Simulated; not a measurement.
## RbSc2P2, from a guessed structure to a relaxed one

This structure for RbSc2P2 is made up. Its elements were placed in a known structure type with a cell scaled to their sizes. What cell does the guess relax to, and how far off was it?

Calculated with an electronic-structure code; DFT, PBE, plane-wave PAW, files of the set soft_1, scalar-relativistic, no spin, cell and ions relaxed at zero pressure; PAW set soft_1, in the first sound run; inputs show where later runs differ.

### Step 1. The structure

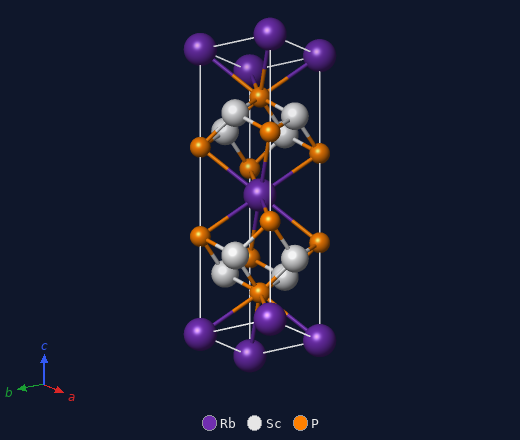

The cell as given, from a free direction (rubidium purple, scandium white, phosphorus orange). This picture shows the conventional cell, with its axes. Some periodic images of atoms are drawn too.

Structure file:

```cif
data_structure
_symmetry_space_group_name_H-M 'I4/mmm'
_symmetry_Int_Tables_number 139
_cell_length_a 4.0800
_cell_length_b 4.0800
_cell_length_c 14.2710
_cell_angle_alpha 90.000
_cell_angle_beta 90.000
_cell_angle_gamma 90.000
_cell_volume 237.56
loop_
_atom_site_label
_atom_site_type_symbol
_atom_site_symmetry_multiplicity
_atom_site_Wyckoff_symbol
_atom_site_fract_x
_atom_site_fract_y
_atom_site_fract_z
_atom_site_occupancy
Rb1 Rb 2 a 0.00000 0.00000 0.00000 1
Sc1 Sc 4 d 0.50000 0.00000 0.25000 1
P1 P 4 e 0.50000 0.50000 0.15660 1
```

### Step 2. Relaxation of the guess

The guessed cell has no reason to be at equilibrium. It is relaxed with the atoms, within the space group of the guess.

The input, input.yaml:

```yaml
crystal:
  lattice:
    - [-2.04, 2.04, 7.1355]
    - [2.04, -2.04, 7.1355]
    - [2.04, 2.04, -7.1355]
  atoms:
    - { symbol: Rb, position: [0.0, 0.0, 0.0] }
    - { symbol: Sc, position: [0.25, 0.75, 0.5] }
    - { symbol: Sc, position: [0.75, 0.25, 0.5] }
    - { symbol: P, position: [0.6566, 0.6566, 0.0] }
    - { symbol: P, position: [0.3434, 0.3434, 0.0] }
kpoints:
  mp_grid: { grid: [9, 9, 9] }
scf:
  occupations: { method: fermi_dirac, width: 0.05 }
hamiltonian:
  xc: pbe
  pseudopotentials: { kind: paw, paw: { folder: soft_1 } }
relax:
  f_tol: 0.015
  max_steps: 70
  cell: {}
output:
  forces: true
  stress: true
```

Started as:

```console
$ dft run input.yaml --threads 4 --pin off --max-ram 8192MiB --backend cpu --events-out ev --progress --plain --runs-dir out
```

Numbers of over 12 decimals in the logs are rounded to 6 here.

Output:

```text
basis.fft_grid_basis auto: the FFT boxes are laid along the combinations [[1, 0, 1], [0, 1, 1], [0, 0, 1]] of the cell's own vectors, 4.080, 4.080 and 7.697 Å long. The dense box has 30×30×54 points. Along the cell's own vectors, as sized, it would have 54×54×54, 3.24 times as many. Of the 16 symmetry operations that the crystal satisfies within crystal.symmetry.tolerance (time reversal apart; of a slab, those that k [...]
Engine: dft, aarch64-unknown-linux-gnu
Pseudopotentials: kind: paw
Pseudopotential: Rb, paw, valence charge 9, recommended cutoff 420 eV (normal), soft_1/Rb.paw
Pseudopotential: Sc, paw, valence charge 11, recommended cutoff 420 eV (normal), soft_1/Sc.paw
Pseudopotential: P, paw, valence charge 5, recommended cutoff 420 eV (normal), soft_1/P.paw
Functional definition: PBE
  parameter kappa = 0.804
  parameter beta = 0.066725
  exchange = pbe_x(kappa = kappa, mu = beta*pi^2/3)
  correlation = pbe_c(beta = beta)
Crystal: 5 atoms, lattice volume = 118.780 Å³
Basis set: ecut = 420 eV, 2283 PW (Γ), FFT grids on a1+a3, a2+a3, a3, exchange–correlation on 60×60×108 points (8 copies of the dense FFT grid, shifted against one another)
Bands: 26, of which v1, the nominal top of the filled ones, is band 21 counted from 1 (20 counted from 0)
Symmetry: 16 space group operations
Space group: I4/mmm (ITA 139), of the structure as read, at distance tolerance 4.9e-5 Å
k-points: 75 of 729
Non-local potential: Rb, projectors of the file, l = 0: 3, l = 1: 2, l = 2: 2
Non-local potential: Sc, projectors of the file, l = 0: 3, l = 1: 2, l = 2: 3, l = 3: 1
Non-local potential: P, projectors of the file, l = 0: 2, l = 1: 2, l = 2: 1
PAW form: soft (Blöchl's): semilocal exchange-correlation on the pseudo side does not see the compensation charge
PAW one-centre angular grid: Rb, 110 points (default); XC on 64 Gauss nodes
PAW one-centre angular grid: Sc, 590 points (default); XC on 64 Gauss nodes
PAW one-centre angular grid: P, 110 points (default); XC on 64 Gauss nodes
Initial density: superposition of atomic densities (chi_scale 0.1, normalization cell, long waves kept (reshape's long-wave potential 0.05 eV rms))
Initial wavefunctions: pseudopotential atomic-orbital guess
Functional: x = pbe(κ = 0.804, μ = 0.219515), c = pbe(β = 0.066725)
SCF iter   1: F=—  HF=-9055.114140 eV  |F-HF|=—  |Δ(HF+E_count)|=         —  Δρ=3.93e-2  dr2=5.44e0  ethr=3.10e-3  ⟨swp⟩=7.1  Hψ=10328  notcnv=0
preconditioner: auto → Kerker (q_TF=auto, 2.285 Å⁻¹)  [metal: Δε(μ)=0.011 eV  Ē_g=7.666 eV  σ=0.050 eV  W_gap=0.06  n_scr=24 (ndim 8)  ℏωp=16.3 eV  f_vac=0.000  D(μ)=3.58/eV (n_scr^D=24)]
SCF iter   2: F=—  HF=-9054.233959 eV  |F-HF|=—  |Δ(HF+E_count)|=   8.80e-1  Δρ=2.31e-2  dr2=2.18e0  ethr=3.10e-3  ⟨swp⟩=2.2  Hψ=3286  notcnv=0  defer=24
SCF iter   3: F=—  HF=-9053.762439 eV  |F-HF|=—  |Δ(HF+E_count)|=   4.72e-1  Δρ=5.54e-3  dr2=1.54e-1  ethr=3.10e-3  ⟨swp⟩=2.4  Hψ=3060  notcnv=0  defer=23
SCF iter   4: F=—  HF=-9053.742592 eV  |F-HF|=—  |Δ(HF+E_count)|=   1.98e-2  Δρ=3.09e-3  dr2=4.05e-2  ethr=3.75e-4  ⟨swp⟩=3.2  Hψ=3146  notcnv=0  defer=17
SCF iter   5: F=—  HF=-9053.733714 eV  |F-HF|=—  |Δ(HF+E_count)|=   8.88e-3  Δρ=1.34e-3  dr2=9.31e-3  ethr=9.88e-5  ⟨swp⟩=2.3  Hψ=2993  notcnv=0  defer=10
SCF iter   6: F=—  HF=-9053.732224 eV  |F-HF|=—  |Δ(HF+E_count)|=   1.49e-3  Δρ=5.31e-4  dr2=6.80e-4  ethr=2.27e-5  ⟨swp⟩=2.1  Hψ=2637  notcnv=0  defer=10
SCF iter   7: F=—  HF=-9053.732300 eV  |F-HF|=—  |Δ(HF+E_count)|=   7.63e-5  Δρ=1.56e-4  dr2=4.57e-5  ethr=1.66e-6  ⟨swp⟩=2.0  Hψ=2765  notcnv=0  defer=10
SCF iter   8: F=—  HF=-9053.732307 eV  |F-HF|=—  |Δ(HF+E_count)|=   7.23e-6  Δρ=3.88e-5  dr2=3.18e-6  ethr=1.12e-7  ⟨swp⟩=2.0  Hψ=2830  notcnv=0  defer=10
SCF iter   9: F=—  HF=-9053.732309 eV  |F-HF|=—  |Δ(HF+E_count)|=   1.28e-6  Δρ=1.22e-5  dr2=3.89e-7  ethr=7.76e-9  ⟨swp⟩=2.0  Hψ=2762  notcnv=0  defer=10
SCF iter  10: F=-9053.732309 eV  HF=-9053.732309 eV  |F-HF|=1.29e-8  |Δ(HF+E_count)|=   2.18e-7  Δρ=4.30e-6  dr2=3.38e-8  ethr=2.44e-10  ⟨swp⟩=5.0  Hψ=7413  notcnv=0
SCF 1 converged in 10 iterations: F = -9053.732309 eV  dr2 = 3.38e-8
  greatest PAW one-centre occupation: 0.998 electrons in one spin orbital (limit 2), on the Sc atom at site 2 (counted from 0), in its partial waves of l = 0
relax step   1: F+E_penalty+E_count = -9053.73230885 eV  Δ(F+E_penalty+E_count) = +0.000e0 eV  max|allowed force component| = 2.112e0 eV/Å  Δτ_max = 0.0000 Å  P = +16.321 GPa  Ω = 118.780 Å³  (10 SCF iters, dr2 threshold 1.00e-7 eV, accepted)
Crystal: 5 atoms, lattice volume = 131.113 Å³
Basis set: ecut = 420 eV, 2519 PW (Γ), FFT grids on a1+a3, a2+a3, a3, exchange–correlation on 60×60×108 points (8 copies of the dense FFT grid, shifted against one another)
Initial density: handed on by an earlier stage of this run
Initial wavefunctions: those handed on with the density
iter 1 solved again at ethr=9.09e-4 eV; its pass at ethr=3.10e-3 eV (dr2=3.73e-1 eV) is discarded
SCF iter   1: F=—  HF=-9054.925192 eV  |F-HF|=—  |Δ(HF+E_count)|=         —  Δρ=8.02e-3  dr2=3.78e-1  ethr=9.09e-4  ⟨swp⟩=1.3  Hψ=11715  notcnv=0
preconditioner: auto → LDOS  [metal: Δε(μ)=0.005 eV  Ē_g=7.731 eV  σ=0.050 eV  W_gap=0.03  n_scr=24 (ndim 8)  ℏωp=15.6 eV  f_vac=0.023  D(μ)=3.87/eV (n_scr^D=32)  β→1.0]
SCF iter   2: F=—  HF=-9054.926438 eV  |F-HF|=—  |Δ(HF+E_count)|=   1.25e-3  Δρ=8.70e-3  dr2=4.00e-1  ethr=9.09e-4  ⟨swp⟩=3.4  Hψ=3735  notcnv=0
SCF iter   3: F=—  HF=-9054.847869 eV  |F-HF|=—  |Δ(HF+E_count)|=   7.86e-2  Δρ=1.50e-3  dr2=5.57e-3  ethr=9.09e-4  ⟨swp⟩=2.3  Hψ=2995  notcnv=0  defer=4
SCF iter   4: F=—  HF=-9054.848844 eV  |F-HF|=—  |Δ(HF+E_count)|=   9.75e-4  Δρ=7.87e-4  dr2=1.72e-3  ethr=1.36e-5  ⟨swp⟩=2.5  Hψ=3023  notcnv=0  defer=5
SCF iter   5: F=—  HF=-9054.848546 eV  |F-HF|=—  |Δ(HF+E_count)|=   2.98e-4  Δρ=2.30e-4  dr2=1.09e-4  ethr=4.21e-6  ⟨swp⟩=2.0  Hψ=2558  notcnv=0  defer=5
SCF iter   6: F=—  HF=-9054.848651 eV  |F-HF|=—  |Δ(HF+E_count)|=   1.05e-4  Δρ=7.85e-5  dr2=1.22e-5  ethr=2.66e-7  ⟨swp⟩=2.2  Hψ=2807  notcnv=0  defer=5
SCF iter   7: F=—  HF=-9054.848650 eV  |F-HF|=—  |Δ(HF+E_count)|=   1.17e-6  Δρ=2.28e-5  dr2=8.28e-7  ethr=2.97e-8  ⟨swp⟩=2.0  Hψ=2437  notcnv=0  defer=5
SCF iter   8: F=-9054.848650 eV  HF=-9054.848650 eV  |F-HF|=1.65e-8  |Δ(HF+E_count)|=   1.16e-7  Δρ=5.18e-6  dr2=3.63e-8  ethr=1.22e-9  ⟨swp⟩=5.0  Hψ=6757  notcnv=0
SCF 2 converged in 8 iterations: F = -9054.848650 eV  dr2 = 3.63e-8
relax step   2: F+E_penalty+E_count = -9054.84865026 eV  Δ(F+E_penalty+E_count) = -1.116e0 eV  max|allowed force component| = 2.689e-1 eV/Å  Δτ_max = 0.0508 Å  P = +5.543 GPa  Ω = 131.113 Å³  energy of the carried Pulay correction = -4.203e-4 eV  (8 SCF iters, dr2 threshold 5.00e-7 eV, accepted)
Crystal: 5 atoms, lattice volume = 142.108 Å³
Basis set: ecut = 420 eV, 2783 PW (Γ), FFT grids on a1+a3, a2+a3, a3, exchange–correlation on 60×60×108 points (8 copies of the dense FFT grid, shifted against one another)
iter 1 solved again at ethr=8.04e-5 eV; its pass at ethr=3.10e-3 eV (dr2=3.30e-2 eV) is discarded
SCF iter   1: F=—  HF=-9055.188528 eV  |F-HF|=—  |Δ(HF+E_count)|=         —  Δρ=4.18e-3  dr2=3.44e-2  ethr=8.04e-5  ⟨swp⟩=2.0  Hψ=13138  notcnv=0
preconditioner: auto → LDOS  [metal: Δε(μ)=0.026 eV  Ē_g=7.507 eV  σ=0.050 eV  W_gap=0.13  n_scr=32 (ndim 8)  ℏωp=14.9 eV  f_vac=0.033  D(μ)=3.63/eV (n_scr^D=24)  β→1.0]
SCF iter   2: F=—  HF=-9055.184403 eV  |F-HF|=—  |Δ(HF+E_count)|=   4.13e-3  Δρ=2.29e-3  dr2=1.22e-2  ethr=8.04e-5  ⟨swp⟩=2.1  Hψ=3006  notcnv=0
SCF iter   3: F=—  HF=-9055.181428 eV  |F-HF|=—  |Δ(HF+E_count)|=   2.97e-3  Δρ=6.16e-4  dr2=7.62e-4  ethr=2.97e-5  ⟨swp⟩=2.0  Hψ=2667  notcnv=0
SCF iter   4: F=—  HF=-9055.181514 eV  |F-HF|=—  |Δ(HF+E_count)|=   8.56e-5  Δρ=1.63e-4  dr2=4.17e-5  ethr=1.86e-6  ⟨swp⟩=2.1  Hψ=2998  notcnv=0
SCF iter   5: F=—  HF=-9055.181582 eV  |F-HF|=—  |Δ(HF+E_count)|=   6.82e-5  Δρ=4.69e-5  dr2=5.75e-6  ethr=1.02e-7  ⟨swp⟩=2.5  Hψ=3429  notcnv=0
SCF iter   6: F=—  HF=-9055.181582 eV  |F-HF|=—  |Δ(HF+E_count)|=   4.41e-7  Δρ=1.80e-5  dr2=1.20e-6  ethr=1.40e-8  ⟨swp⟩=2.0  Hψ=2553  notcnv=0
SCF iter   7: F=-9055.181582 eV  HF=-9055.181582 eV  |F-HF|=3.57e-8  |Δ(HF+E_count)|=   1.88e-8  Δρ=6.84e-6  dr2=1.18e-7  ethr=1.22e-9  ⟨swp⟩=5.0  Hψ=6553  notcnv=0
SCF 3 converged in 7 iterations: F = -9055.181582 eV  dr2 = 1.18e-7
relax step   3: F+E_penalty+E_count = -9055.18158226 eV  Δ(F+E_penalty+E_count) = -3.329e-1 eV  max|allowed force component| = 7.837e-2 eV/Å  Δτ_max = 0.0696 Å  P = +1.220 GPa  Ω = 142.108 Å³  energy of the carried Pulay correction = -7.618e-4 eV  (7 SCF iters, dr2 threshold 5.00e-7 eV, accepted)
[...]
relax step   4: F+E_penalty+E_count = -9055.22815603 eV  Δ(F+E_penalty+E_count) = -4.657e-2 eV  max|allowed force component| = 1.109e-1 eV/Å  Δτ_max = 0.0562 Å  P = -0.078 GPa  Ω = 147.072 Å³  energy of the carried Pulay correction = -9.068e-4 eV  (6 SCF iters, dr2 threshold 5.00e-7 eV, accepted)
[...]
relax step   5: F+E_penalty+E_count = -9055.23245631 eV  Δ(F+E_penalty+E_count) = -4.300e-3 eV  max|allowed force component| = 5.122e-2 eV/Å  Δτ_max = 0.0273 Å  P = -0.136 GPa  Ω = 148.154 Å³  energy of the carried Pulay correction = -9.377e-4 eV  (6 SCF iters, dr2 threshold 5.00e-7 eV, accepted)
[...]
relax step   6: F+E_penalty+E_count = -9055.23311334 eV  Δ(F+E_penalty+E_count) = -6.570e-4 eV  max|allowed force component| = 7.574e-3 eV/Å  Δτ_max = 0.0128 Å  P = +0.042 GPa  Ω = 148.076 Å³  energy of the carried Pulay correction = -9.355e-4 eV  (6 SCF iters, dr2 threshold 1.64e-7 eV, accepted)
[...]
relax step   7: F+E_penalty+E_count = -9055.23315029 eV  Δ(F+E_penalty+E_count) = -3.695e-5 eV  max|allowed force component| = 7.917e-4 eV/Å  Δτ_max = 0.0008 Å  P = +0.003 GPa  Ω = 148.071 Å³  energy of the carried Pulay correction = -9.353e-4 eV  (4 SCF iters, dr2 threshold 1.05e-8 eV, accepted)
[...]
relax step   8: F+E_penalty+E_count = -9055.24032964 eV  Δ(F+E_penalty+E_count) = -7.179e-3 eV  max|allowed force component| = 1.343e-3 eV/Å  Δτ_max = 0.0000 Å  P = +0.089 GPa  Ω = 148.071 Å³  stress off target by 1.26e-1 GPa  SCF on the basis re-selected at this cell (its energy is not comparable with the rows above)  (7 SCF iters)
[...]
relax step   9: F+E_penalty+E_count = -9055.24055138 eV  Δ(F+E_penalty+E_count) = -2.217e-4 eV  max|allowed force component| = 1.748e-3 eV/Å  Δτ_max = 0.0065 Å  P = -0.001 GPa  Ω = 148.535 Å³  energy of the carried Pulay correction = -9.308e-6 eV  (6 SCF iters, dr2 threshold 3.99e-8 eV, accepted)
iter 1 solved again at ethr=5.33e-7 eV; its pass at ethr=3.10e-3 eV (dr2=2.19e-4 eV) is discarded
SCF iter   1: F=—  HF=-9055.240578 eV  |F-HF|=—  |Δ(HF+E_count)|=         —  Δρ=1.18e-5  dr2=7.54e-9  ethr=5.33e-7  ⟨swp⟩=4.0  Hψ=15328  notcnv=0
eigensolver tolerance schedule: the retry pair's looser diagonalisation over-reported the residual by 28980.19 of it (diagonalisation noise at an unbounded share of the residual, at the tolerance the schedule requests for it); recorded, not acted on — ethr = c·dr2/N_el stays at c = 1.0e-1
preconditioner: auto → LDOS  [metal: Δε(μ)=0.013 eV  Ē_g=7.582 eV  σ=0.050 eV  W_gap=0.06  n_scr=32 (ndim 8)  ℏωp=14.6 eV  f_vac=0.039  D(μ)=3.50/eV (n_scr^D=24)  β→1.0]
SCF iter   2: F=—  HF=-9055.240560 eV  |F-HF|=—  |Δ(HF+E_count)|=   1.78e-5  Δρ=1.95e-6  dr2=6.88e-9  ethr=1.84e-11  ⟨swp⟩=4.8  Hψ=6549  notcnv=0
SCF iter   3: F=—  HF=-9055.240560 eV  |F-HF|=—  |Δ(HF+E_count)|=   2.47e-8  Δρ=8.16e-7  dr2=2.50e-10  ethr=1.68e-11  ⟨swp⟩=2.0  Hψ=2925  notcnv=0
SCF iter   4: F=—  HF=-9055.240560 eV  |F-HF|=—  |Δ(HF+E_count)|=   2.31e-8  Δρ=2.24e-7  dr2=1.82e-10  ethr=1.00e-12  ⟨swp⟩=5.1  Hψ=7439  notcnv=0
SCF iter   5: F=-9055.240560 eV  HF=-9055.240560 eV  |F-HF|=1.07e-10  |Δ(HF+E_count)|=  1.27e-11  Δρ=8.97e-8  dr2=1.11e-11  ethr=1.00e-12  ⟨swp⟩=3.9  Hψ=7047  notcnv=0
SCF 10 converged in 5 iterations: F = -9055.240560 eV  dr2 = 1.11e-11
relax step  10: F+E_penalty+E_count = -9055.24055985 eV  Δ(F+E_penalty+E_count) = -8.471e-6 eV  max|allowed force component| = 1.727e-3 eV/Å  Δτ_max = 0.0000 Å  P = -0.001 GPa  Ω = 148.535 Å³  stress off target by 3.46e-3 GPa  SCF on the basis re-selected at this cell (its energy is not comparable with the rows above)  (5 SCF iters)
basis re-selected at this cell: Δ(F+E_penalty+E_count) = -8.471e-6 eV, ΔP = -0.000 GPa vs the last step (what re-selecting the basis moved, of the pressure what is left beyond the Pulay correction that the steps carried, after the strain that the cell walked since its last selection, with what the two solves' SCF thresholds leave and, on support functions, any second-order correction that the steps lacked; it is no m [...]
SCF converged after 5 iterations
Free energy (F): -9055.240560 eV
Harris-Foulkes:  -9055.240560 eV  (|F-HF|=1.07e-10)
Internal energy: -9055.211594 eV  (E = F + TS)
E sigma→0 (E₀):  -9055.226077 eV
Entropy (-TS):   -0.028966 eV (-5.793 meV/atom)
Fermi energy:    6.271240 eV
--- Per-component energies (eV) ---
  E_band       = -482.873948
  E_kinetic    = 733.443836
  E_local      = -3310.754035  (includes V_loc(G=0)·N_el)
  E_nonlocal   = 537.209644
  E_hartree    = 1210.900178
  E_xc         = -442.192935
  E_vxc        = -463.018223  (∫ρ·V_xc dr)
  E_paw        = -5720.289263  (= ΣΔE_a)
  E_vpaw       = -401.555488  (= ΣTr[D̂ρ^β])
  E_aug_tail   = 0.000073  (compensation charges beyond the density's cutoff)
  E_ewald      = -2063.529091
  E_smearing   = -0.028966  (= −TS)
  E_closure    = 0.000000  (closes the sum)
  Σ components = -9055.240560   (vs F -9055.240560, Δ=0.00e0)
--- Forces (eV/Å), atoms counted from 1 ---
  atom   1  Rb    -0.00000000     0.00000000     0.00000000
  atom   2  Sc    -0.00000000    -0.00000000     0.00000000
  atom   3  Sc     0.00000000     0.00000000     0.00000000
  atom   4  P      0.00000000     0.00000000     0.00172737
  atom   5  P      0.00000000     0.00000000    -0.00172737
  max |Σ_I F_I| component: 8.24e-18 eV/Å
--- Stress (GPa, compression-positive) ---
       -0.000073       0.000000       0.000000
        0.000000      -0.000073      -0.000000
       -0.000000      -0.000000      -0.003463
  P = ⅓ Tr σ = -0.0012 GPa (-0.012 kbar)
--- Relaxed structure (8 steps of the walk, 8 accepted, 2 SCFs on fresh bases) ---
  F+E_penalty+E_count = -9055.24055985 eV   max|allowed force component| = 1.727e-3 eV/Å   (the final SCF, on the basis selected at the relaxed cell)
  cell:  # Å, volume = 148.5349 Å³
    - [-2.306106, 2.306106, 6.982487]
    - [2.306106, -2.306106, 6.982487]
    - [2.306106, 2.306106, -6.982487]
  atoms:
    - { symbol: Rb, position: [3.4035636835085542e-19, 3.4035636835085547e-19, 0] }
    - { symbol: Sc, position: [0.250000, 0.750000, 0.500000] }
    - { symbol: Sc, position: [0.750000, 0.250000, 0.500000] }
    - { symbol: P, position: [0.665063, 0.665063, 0] }
    - { symbol: P, position: [0.334937, 0.334937, 0] }
```

Elapsed: 35 s, on 4 threads of Arm Neoverse V1, shared host; peak memory 0.62 GiB.

Step by step:

```csv
step,energy less that of the first step (eV),largest force component (eV/Å),pressure (GPa),volume (Å³)
1,0.0000,2.1119,16.32,118.78
2,-1.1163,0.2689,5.54,131.11
3,-1.4493,0.0784,1.22,142.11
4,-1.4958,0.1109,-0.08,147.07
5,-1.5001,0.0512,-0.14,148.15
6,-1.5008,0.0076,0.04,148.08
7,-1.5008,0.0008,0.00,148.07
8*,-1.5080,0.0013,0.09,148.07
9,-1.5082,0.0017,0.00,148.53
10*,-1.5083,0.0017,0.00,148.53
```

Relaxation steps marked * repeat the geometry before them on a plane-wave basis chosen anew for their cell, so energy and pressure can jump there.

Forces are held to the 16 operations that the run works with; a distortion that breaks them can't arise in this run.

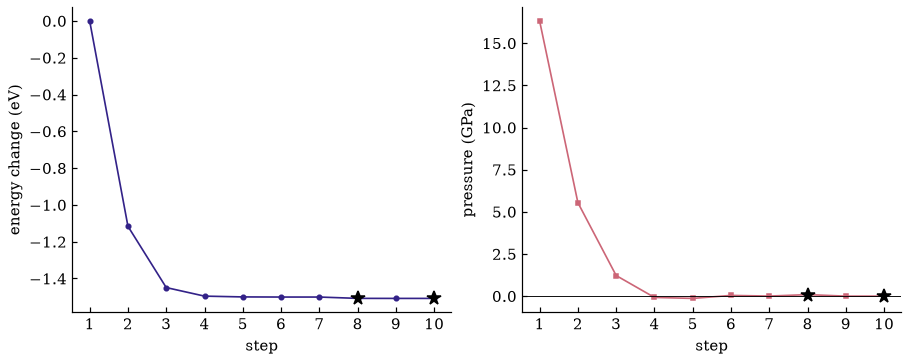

Energy and pressure along the relaxation. Stars mark steps on a basis chosen anew.

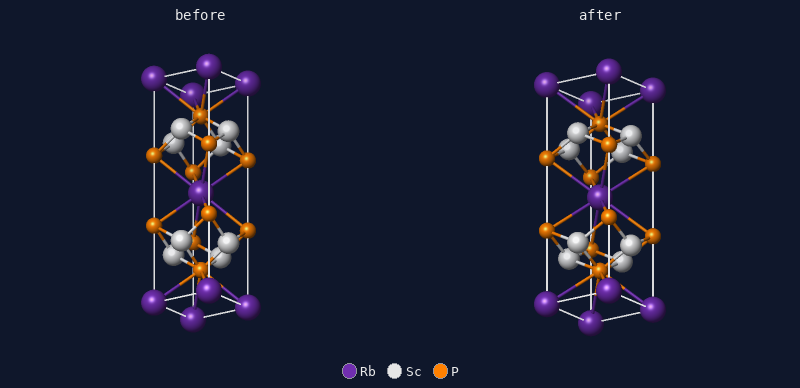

The structure before and after the relaxation, drawn at the same scale.

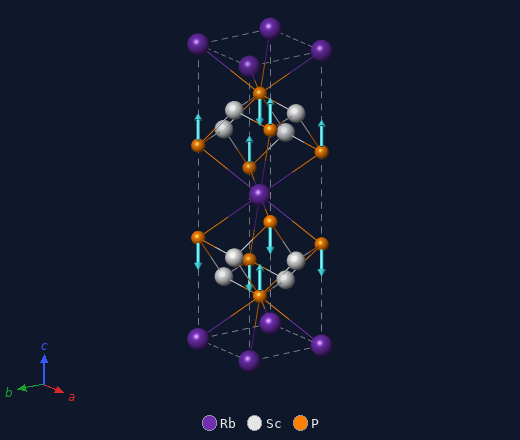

Displacements in the relaxation, exaggerated, measured against the changing cell; the longest in the cell stands for 0.12 Å. Some periodic images of atoms are drawn too.

```csv
cell as run,before,after,change
a (Å),7.697,7.707,+0.1 %
b (Å),7.697,7.707,+0.1 %
c (Å),7.697,7.707,+0.1 %
α (°),149.26,145.18,-2.7 %
β (°),149.26,145.18,-2.7 %
γ (°),44.03,50.07,+13.7 %
volume (Å³/atom),23.76,29.71,+25.1 %
```

The atoms that moved most (Å, as changes of fractional coordinates times the final cell):

```csv
atom,dx,dy,dz,length
P5,0.000,0.000,-0.118,0.118
P4,0.000,0.000,0.118,0.118
```

The relaxed structure:

```cif
data_structure
_symmetry_space_group_name_H-M 'P 1'
_symmetry_Int_Tables_number 1
_cell_length_a 7.7066
_cell_length_b 7.7066
_cell_length_c 7.7066
_cell_angle_alpha 145.176
_cell_angle_beta 145.176
_cell_angle_gamma 50.072
_cell_volume 148.53
loop_
_atom_site_label
_atom_site_type_symbol
_atom_site_fract_x
_atom_site_fract_y
_atom_site_fract_z
_atom_site_occupancy
Rb1 Rb 0.00000 0.00000 0.00000 1
Sc2 Sc 0.25000 0.75000 0.50000 1
Sc3 Sc 0.75000 0.25000 0.50000 1
P4 P 0.66506 0.66506 0.00000 1
P5 P 0.33494 0.33494 0.00000 1
```

This step gave:

* free energy: -9055.2406 eV
* energy at zero smearing: -9055.2261 eV
* smearing term TS: 0.02897 eV
* Fermi energy: 6.271 eV
* electrons: 41
* symmetry operations: 16
* pressure: -0.001203 GPa

The shortest distance of each pair, which need not be the same contact before and after:

```csv
pair,guess (Å),relaxed (Å)
P–Sc,2.437,2.593
Sc–Sc,2.885,3.261
P–Rb,3.649,3.994
P–P,3.928,4.033
Rb–Sc,4.110,4.184
```

The relaxation ends with a largest force component of 0.0017 eV/Å and a pressure of 0.00 GPa.

(Part 1 of 2 ends here.)

[Logs are printed without paths, hosts, clocks, repeated set-up lines and the standing remarks that a program may print on its own settings, such as how far it seeks lower states.]

[Hosts, paths, dates, database ids (printed as entryN), source tags and the programs' standing remarks are cut or masked in the printed files.]
